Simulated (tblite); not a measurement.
## C2H4F2Se2: saddle-point search

System: C2H4F2Se2.
Method: GFN2-xTB saddle search (eigenvector following) and harmonic vibrations, gas phase (tblite 0.8.0).

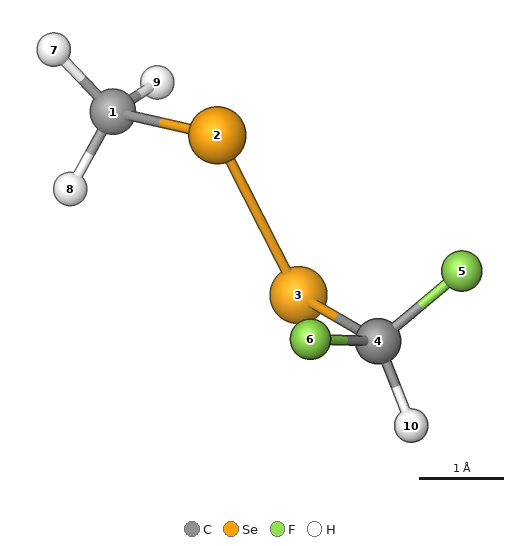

The starting structure (ball-and-stick view, seen at a tilt; atoms are numbered from 1 in the order of the input). Bond lengths as drawn: C–F 1.34 Å, C–H 1.09 to 1.10 Å, C–Se 1.96 to 1.97 Å and Se–Se 2.34 Å.

## Input
```
{"job": {"xc": "GFN2-xTB", "basis": "xTB", "kind": "saddle"}, "charge": 0, "multiplicity": 1}
C     -2.373069     0.269285    -0.085028
Se    -0.629070     0.205964    -0.978794
Se     0.547031    -0.580940     0.890455
C      2.351881    -0.255152     0.170885
F      2.616377    -1.112181    -0.825685
F      2.443729     0.980191    -0.337139
H     -3.039607     0.824413    -0.739180
H     -2.268443     0.788287     0.863439
H     -2.745847    -0.739545     0.071070
H      3.097019    -0.380323     0.969976
```

The first line tells a small driver script what to run in tblite; the rest is the geometry in Å.

Launch command:
```bash
OMP_NUM_THREADS=1 python <driver script> task.json out
```

## Output
```
step      E/eV     max force
  0    -602.65009   0.0371
  1    -602.65103   0.1047
  2    -602.65046   0.0281
  3    -602.65143   0.0547
  4    -602.65233   0.0762
  5    -602.65355   0.0941
  6    -602.65459   0.0327
  7    -602.65481   0.0267
  8    -602.65491   0.0247
  9    -602.65494   0.0071
 10    -602.65495   0.0037
 11    -602.65495   0.0000
lowest wavenumbers (cm-1): -34.8 34.6 70.8 119.3 144.1 259.0
```

## Trajectory as extended XYZ (Å, eV, eV/Å), 12 frames, from step=0 to step=11
```
10
Properties=species:S:1:pos:R:3:forces:R:3 step=0 energy=-602.65009
C    -2.3731    0.2693   -0.0850    0.0120   0.0280  -0.0010
Se   -0.6291    0.2060   -0.9788   -0.0100  -0.0220  -0.0060
Se    0.5470   -0.5809    0.8905   -0.0070  -0.0050  -0.0040
C     2.3519   -0.2552    0.1709   -0.0060   0.0090   0.0040
F     2.6164   -1.1122   -0.8257    0.0060   0.0010   0.0040
F     2.4437    0.9802   -0.3371    0.0040   0.0180   0.0130
H    -3.0396    0.8244   -0.7392   -0.0070  -0.0340  -0.0130
H    -2.2684    0.7883    0.8634    0.0020   0.0200   0.0290
H    -2.7458   -0.7395    0.0711    0.0030   0.0050  -0.0100
H     3.0970   -0.3803    0.9700    0.0030  -0.0190  -0.0160
10
Properties=species:S:1:pos:R:3:forces:R:3 step=1 energy=-602.65103
C    -2.3769    0.2608   -0.0884   -0.0430   0.0040  -0.0100
Se   -0.6150    0.3013   -0.9520   -0.0450  -0.0080   0.0210
Se    0.5488   -0.4887    0.9256    0.0340   0.0050  -0.0220
C     2.3551   -0.2648    0.1694    0.0290  -0.0020  -0.0180
F     2.5439   -1.1165   -0.8516   -0.0130   0.0810   0.0650
F     2.5122    0.9768   -0.3135   -0.0030  -0.0800   0.0210
H    -3.0736    0.7454   -0.7713    0.0690  -0.0550   0.0500
H    -2.3295    0.8122    0.8496   -0.0070  -0.0390  -0.0530
H    -2.6771   -0.7723    0.0850    0.0300   0.0940  -0.0020
H     3.1121   -0.4543    0.9472   -0.0510   0.0010  -0.0520
10
Properties=species:S:1:pos:R:3:forces:R:3 step=2 energy=-602.65046
C    -2.3744    0.2671   -0.0854    0.0140   0.0080   0.0020
Se   -0.6256    0.2446   -0.9691    0.0060  -0.0100  -0.0080
Se    0.5475   -0.5458    0.9010   -0.0100  -0.0050   0.0030
C     2.3532   -0.2587    0.1701   -0.0100   0.0040   0.0060
F     2.5929   -1.1168   -0.8310    0.0020  -0.0140  -0.0210
F     2.4697    0.9765   -0.3330    0.0030   0.0270   0.0070
H    -3.0520    0.7957   -0.7488   -0.0180  -0.0030  -0.0190
H    -2.2925    0.7932    0.8616    0.0030   0.0220   0.0160
H    -2.7194   -0.7508    0.0721   -0.0030  -0.0180   0.0050
H     3.1006   -0.4051    0.9624    0.0140  -0.0120   0.0080
10
Properties=species:S:1:pos:R:3:forces:R:3 step=3 energy=-602.65143
C    -2.3762    0.2618   -0.0878   -0.0210   0.0000  -0.0050
Se   -0.6172    0.2963   -0.9539   -0.0200  -0.0050   0.0090
Se    0.5487   -0.4938    0.9219    0.0170   0.0020  -0.0100
C     2.3545   -0.2639    0.1694    0.0150  -0.0030  -0.0090
F     2.5497   -1.1174   -0.8475   -0.0080   0.0450   0.0300
F     2.5078    0.9754   -0.3178    0.0000  -0.0390   0.0140
H    -3.0702    0.7510   -0.7676    0.0330  -0.0290   0.0220
H    -2.3255    0.8076    0.8521   -0.0040  -0.0140  -0.0290
H    -2.6807   -0.7691    0.0819    0.0150   0.0450   0.0050
H     3.1092   -0.4478    0.9493   -0.0260  -0.0030  -0.0270
10
Properties=species:S:1:pos:R:3:forces:R:3 step=4 energy=-602.65233
C    -2.3772    0.2555   -0.0903   -0.0200   0.0030   0.0000
Se   -0.6103    0.3459   -0.9372   -0.0300  -0.0050   0.0160
Se    0.5518   -0.4419    0.9425    0.0260   0.0020  -0.0170
C     2.3548   -0.2688    0.1682    0.0200  -0.0020  -0.0150
F     2.5080   -1.1165   -0.8611   -0.0110   0.0590   0.0470
F     2.5438    0.9712   -0.3066   -0.0020  -0.0600   0.0140
H    -3.0812    0.7100   -0.7842    0.0390  -0.0280   0.0260
H    -2.3576    0.8155    0.8430   -0.0050  -0.0270  -0.0390
H    -2.6453   -0.7840    0.0896    0.0190   0.0540   0.0010
H     3.1132   -0.4870    0.9360   -0.0360   0.0030  -0.0340
10
Properties=species:S:1:pos:R:3:forces:R:3 step=5 energy=-602.65355
C    -2.3763    0.2514   -0.0916   -0.0520   0.0080  -0.0060
Se   -0.6066    0.3876   -0.9228   -0.0130  -0.0010   0.0020
Se    0.5551   -0.4033    0.9554    0.0070  -0.0010  -0.0020
C     2.3534   -0.2735    0.1669    0.0270   0.0050  -0.0070
F     2.4711   -1.1055   -0.8789   -0.0040   0.0410   0.0340
F     2.5755    0.9689   -0.2874    0.0030  -0.0540   0.0120
H    -3.0898    0.6627   -0.8044    0.0630  -0.0390   0.0580
H    -2.3869    0.8341    0.8283   -0.0110  -0.0380  -0.0490
H    -2.6068   -0.7935    0.1108    0.0150   0.0690  -0.0040
H     3.1113   -0.5288    0.9238   -0.0340   0.0100  -0.0370
10
Properties=species:S:1:pos:R:3:forces:R:3 step=6 energy=-602.65459
C    -2.3761    0.2531   -0.0908   -0.0120  -0.0030   0.0110
Se   -0.6102    0.3595   -0.9330   -0.0030  -0.0010   0.0050
Se    0.5544   -0.4128    0.9512    0.0020   0.0010  -0.0030
C     2.3534   -0.2719    0.1673    0.0110   0.0040  -0.0140
F     2.4618   -1.0681   -0.9064    0.0000   0.0230   0.0230
F     2.5907    0.9819   -0.2446   -0.0030  -0.0310   0.0100
H    -3.0904    0.6300   -0.8183    0.0110  -0.0110   0.0150
H    -2.3896    0.8718    0.8041   -0.0010  -0.0150  -0.0250
H    -2.6011   -0.7824    0.1556    0.0050   0.0300  -0.0040
H     3.1070   -0.5610    0.9149   -0.0100   0.0040  -0.0170
10
Properties=species:S:1:pos:R:3:forces:R:3 step=7 energy=-602.65481
C    -2.3760    0.2509   -0.0918   -0.0170   0.0040  -0.0020
Se   -0.6078    0.3807   -0.9246    0.0030   0.0020  -0.0040
Se    0.5563   -0.3926    0.9593    0.0010  -0.0010   0.0020
C     2.3530   -0.2741    0.1666    0.0100  -0.0010  -0.0020
F     2.4434   -1.0633   -0.9134    0.0010   0.0140   0.0120
F     2.6066    0.9789   -0.2366    0.0000  -0.0180   0.0030
H    -3.0935    0.6074   -0.8267    0.0170  -0.0100   0.0180
H    -2.4053    0.8779    0.7963   -0.0040  -0.0090  -0.0120
H    -2.5833   -0.7856    0.1634    0.0010   0.0140  -0.0010
H     3.1066   -0.5802    0.9074   -0.0120   0.0050  -0.0140
10
Properties=species:S:1:pos:R:3:forces:R:3 step=8 energy=-602.65491
C    -2.3760    0.2529   -0.0909   -0.0100  -0.0020   0.0090
Se   -0.6097    0.3638   -0.9312   -0.0010  -0.0010   0.0020
Se    0.5550   -0.4058    0.9539    0.0010   0.0000  -0.0020
C     2.3532   -0.2734    0.1668    0.0060   0.0040  -0.0100
F     2.4465   -1.0469   -0.9243    0.0000   0.0130   0.0150
F     2.6074    0.9853   -0.2182   -0.0030  -0.0190   0.0060
H    -3.0940    0.5964   -0.8309    0.0080  -0.0070   0.0140
H    -2.4030    0.8962    0.7859    0.0000  -0.0130  -0.0200
H    -2.5842   -0.7788    0.1841    0.0030   0.0240  -0.0050
H     3.1048   -0.5895    0.9050   -0.0040   0.0030  -0.0090
10
Properties=species:S:1:pos:R:3:forces:R:3 step=9 energy=-602.65494
C    -2.3761    0.2507   -0.0918   -0.0040   0.0010  -0.0010
Se   -0.6077    0.3826   -0.9244   -0.0010   0.0010   0.0000
Se    0.5565   -0.3884    0.9604    0.0010   0.0000   0.0000
C     2.3530   -0.2750    0.1663    0.0030   0.0000   0.0000
F     2.4350   -1.0503   -0.9239    0.0000   0.0040   0.0030
F     2.6173    0.9807   -0.2208    0.0000  -0.0050   0.0010
H    -3.0954    0.5875   -0.8334    0.0050  -0.0030   0.0040
H    -2.4134    0.8920    0.7853   -0.0010  -0.0020  -0.0030
H    -2.5740   -0.7830    0.1805    0.0000   0.0040   0.0000
H     3.1047   -0.5971    0.9017   -0.0040   0.0010  -0.0040
10
Properties=species:S:1:pos:R:3:forces:R:3 step=10 energy=-602.65495
C    -2.3761    0.2513   -0.0916   -0.0030   0.0000   0.0000
Se   -0.6081    0.3786   -0.9258    0.0000   0.0000   0.0000
Se    0.5563   -0.3919    0.9591    0.0000   0.0000   0.0000
C     2.3530   -0.2749    0.1663    0.0010   0.0000  -0.0010
F     2.4354   -1.0454   -0.9272    0.0000   0.0020   0.0020
F     2.6177    0.9823   -0.2153    0.0000  -0.0020   0.0010
H    -3.0955    0.5834   -0.8349    0.0020  -0.0010   0.0030
H    -2.4134    0.8975    0.7819    0.0000  -0.0020  -0.0020
H    -2.5735   -0.7809    0.1868    0.0000   0.0030   0.0000
H     3.1042   -0.6002    0.9006   -0.0010   0.0010  -0.0020
10
Properties=species:S:1:pos:R:3:forces:R:3 step=11 energy=-602.65495
C    -2.3761    0.2511   -0.0917    0.0000   0.0000   0.0000
Se   -0.6078    0.3819   -0.9247    0.0000   0.0000   0.0000
Se    0.5565   -0.3896    0.9599    0.0000   0.0000   0.0000
C     2.3530   -0.2753    0.1662    0.0000   0.0000   0.0000
F     2.4334   -1.0446   -0.9282    0.0000   0.0000   0.0000
F     2.6199    0.9818   -0.2141    0.0000   0.0000   0.0000
H    -3.0958    0.5800   -0.8360    0.0000   0.0000   0.0000
H    -2.4161    0.8986    0.7806    0.0000   0.0000   0.0000
H    -2.5709   -0.7811    0.1883    0.0000   0.0000   0.0000
H     3.1039   -0.6028    0.8997    0.0000   0.0000   0.0000
```

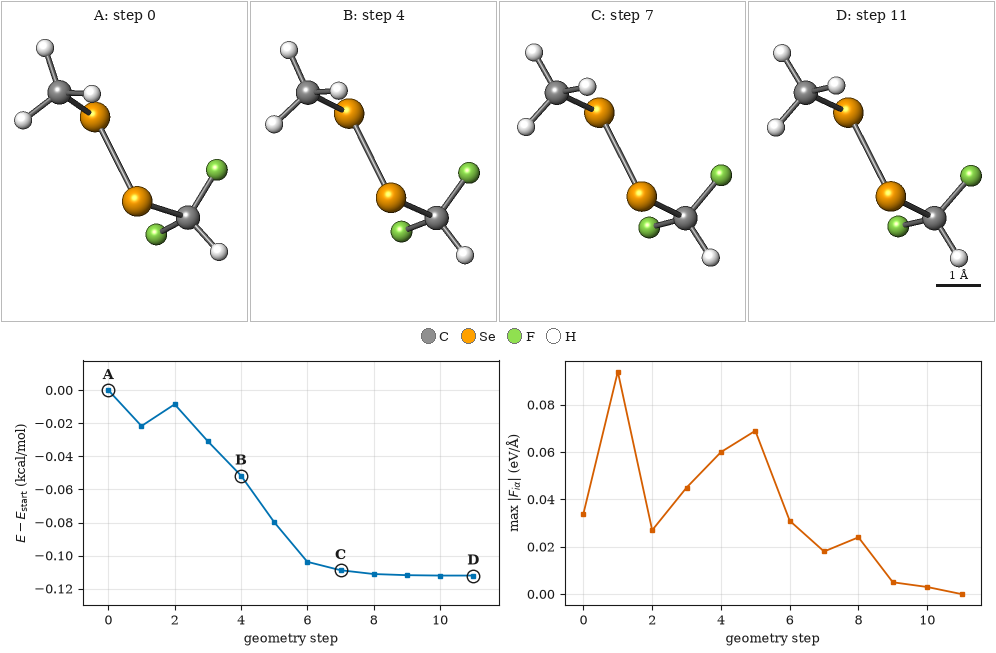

Frames of the saddle-point search (ball-and-stick view, seen at a tilt) above the curves, on which the letters mark them (steps are counted from 0).

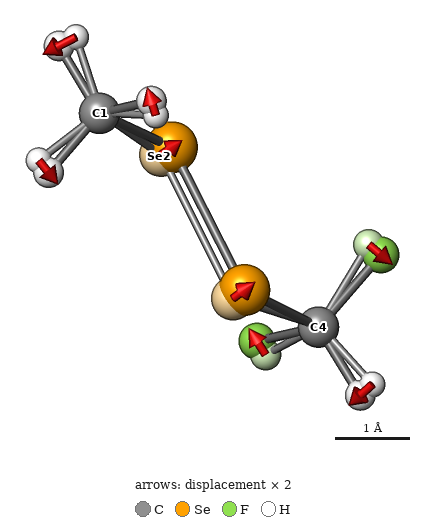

Start (faint) and end (solid) with the displacements as red arrows, magnified 2 times (ball-and-stick view, seen at a tilt). The two geometries are laid on each other by the best rigid fit. The largest move after the best rigid fit is that of H7, 0.27 Å. Largest moves by element: H 0.27 Å, F 0.22 Å, Se 0.20 Å, C 0.02 Å. The energy falls by 0.11 kcal/mol in 11 geometry steps. Largest force component: 0.034 eV/Å at the start, under 0.0001 eV/Å at the end. (Atoms are counted from 1 in the order of the input.)

## Summary

```csv
quantity,value
outcome,converged
total energy,−602.6549 eV
point group,Cs
hardware,"1 CPU thread, shared host"
wall time,3.1 s
peak memory,0.18 GiB
```

Hardware used: one thread of Arm Neoverse N1. The machine was shared with other jobs.
